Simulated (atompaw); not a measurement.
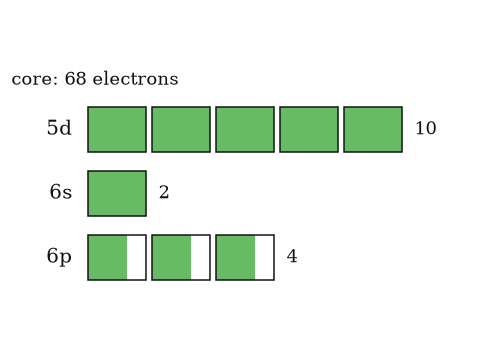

Figure 1. The valence shells of the reference configuration: a box for each of the 2l + 1 orbitals, shaded by the share of the shell that is filled, with the electron count at the right.

# Pseudopotential generation, with input and output: Rn

System: radon (Rn, Z = 86), core [Xe] 4f14, reference valence 5d10 6s2 6p4 (an ion of charge +2), valence charge 18.
Method: PAW (atompaw) potential, PBE, scalar-relativistic, made with atompaw 4.2.0.5.

**Input**
```
Rn 86
GGA-PBE scalarrelativistic loggrid 2001 logderivrange -7 5 301
6 6 5 4 0 0
6 1 4
0 0 0
c
c
c
c
c
v
c
c
c
c
v
c
c
v
c
2
2.35 2.00 1.65 2.10
y
-1.35
n
y
-1.2
n
y
-1.65
n
custom polynom2 7 10 vanderbiltortho sinc
3 0.5 troulliermartins
1.50
2.35
2.35
2.35
1.55
1.55
```

The lines that ask for output files, and the closing END, are left off the end of the input.

Hardware: 1 CPU thread, shared host.

Command:
```bash
atompaw < Rn.input > Rn.log
```

**Output**
```
 Completed calculations for Rn (AE)

 Exchange-correlation type: GGA, Perdew-Burke-Ernzerhof

 Radial integration grid is logarithmic
 r0 =   8.0300914E-05 h =   6.9058786E-03   n =      2001 rmax =   8.0000000E+01

 Scalar relativistic calculation

 AEatom converged in  37 iterations
   nz     =  86.00
   delta  =       4.959481703720E-16

 All Electron Orbital energies:
  n  l      occupancy      energy
  1  0      2.0000000E+00 -7.2523339E+03
  2  0      2.0000000E+00 -1.3218071E+03
  3  0      2.0000000E+00 -3.2528555E+02
  4  0      2.0000000E+00 -7.8671160E+01
  5  0      2.0000000E+00 -1.6286189E+01
  6  0      2.0000000E+00 -2.9792113E+00
  2  1      6.0000000E+00 -1.1205207E+03
  3  1      6.0000000E+00 -2.6839610E+02
  4  1      6.0000000E+00 -6.0053449E+01
  5  1      6.0000000E+00 -1.0855199E+01
  6  1      4.0000000E+00 -1.8341472E+00
  3  2      1.0000000E+01 -2.1403310E+02
  4  2      1.0000000E+01 -3.9642314E+01
  5  2      1.0000000E+01 -4.8559533E+00
  4  3      1.4000000E+01 -1.7396778E+01

 Total energy
   Total                    :   -47110.83110997229960

 ---
 Completed calculations for Rn (SC)

 Exchange-correlation type: GGA, Perdew-Burke-Ernzerhof

 Radial integration grid is logarithmic
 r0 =   8.0300914E-05 h =   6.9058786E-03   n =      2001 rmax =   8.0000000E+01

 Scalar relativistic calculation

 SCatom converged in   4 iterations
   nz     =  86.00
   delta  =       7.109545861015E-16

 Valence Electron Orbital energies:
  n  l      occupancy      energy
   6  0      2.0000000E+00 -2.9792113E+00
   6  1      4.0000000E+00 -1.8341472E+00
   5  2      1.0000000E+01 -4.8559533E+00

 Total energy
   Total                    :   -47110.83110997638141
   Valence                  :    -1024.70767168683551

 PAW parameters:
       lmax =            2
         rc =    2.3631502344747473
        irc =         1491
   rc_shape =    2.0022035761677337
    rc_vloc =    1.6501648725730320
    rc_core =    2.1013739757802026
   Vloc: Norm-conserving Troullier-Martins with l= 3;e=   5.0000E-01
   Projector type: improved polynomial pseudization + Vanderbilt ortho.
   Sinc^2 compensation charge shape zeroed at   2.0022E+00

 Number of basis functions     6
 No.   n  nodes  l      Energy         Cp coeff         Occ
  1    6    5    0   -0.2979211E+01  0.2011832E+01  0.2000000E+01
  2  999    6    0   -0.1350000E+01  0.1179837E-01  0.0000000E+00
  3    6    4    1   -0.1834147E+01  0.3211027E+03  0.4000000E+01
  4  999    5    1   -0.1200000E+01  0.6920615E+02  0.0000000E+00
  5    5    2    2   -0.4855953E+01  0.6343400E-01  0.1000000E+02
  6  999    3    2   -0.1650000E+01 -0.5309019E+01  0.0000000E+00

 Eigenvalues of overlap operator (in the basis of projectors):
    1       -1.33851617E-02
    2        3.09754820E-01
    3        2.79741328E+00
    4        2.33760481E+01
    5        7.37977712E+02
    6        1.36593210E+03

The overlap operator has at least one negative eigenvalue!
It might be not positive definite...
Program is stopping.
This probably means that your projectors are too similar
or that your PAW basis is incomplete.
Advice: try to change your input parameters (f.i. : reference energies).
```

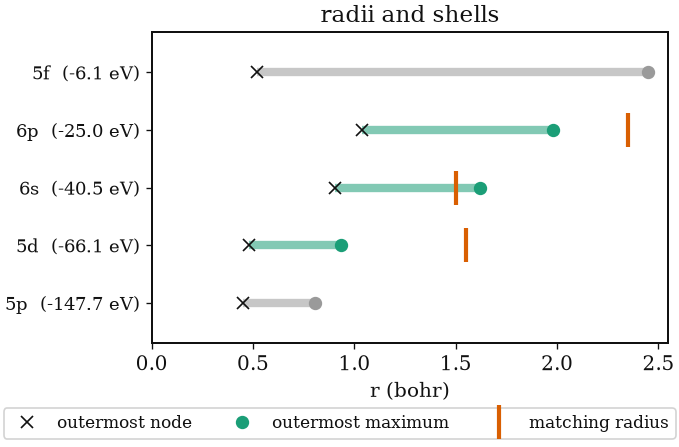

Figure 2. Outer shells of the all-electron reference atom: each bar runs from the outermost node (or the nucleus) to the outermost maximum of u(r); the tick is the radius chosen for the pseudo-wave. Shells without a tick have no pseudo-wave of their own. Levels, nodes and maxima are from ld1.x, scalar-relativistic.

- Radii against the shells: 5d: 1.55 bohr, outside the maximum; 6s: 1.50 bohr, between node and maximum; 6p: 2.35 bohr, outside the maximum.

**What the run reported**

| quantity | value |
| --- | --- |
| outcome | ended with an error |
| wall time | 8.8 s |

**Diagnosis**

The generator stopped with the message “atompaw: The overlap operator has at least one negative eigenvalue!”. In words: the overlap operator built from these waves and projectors is not positive definite.
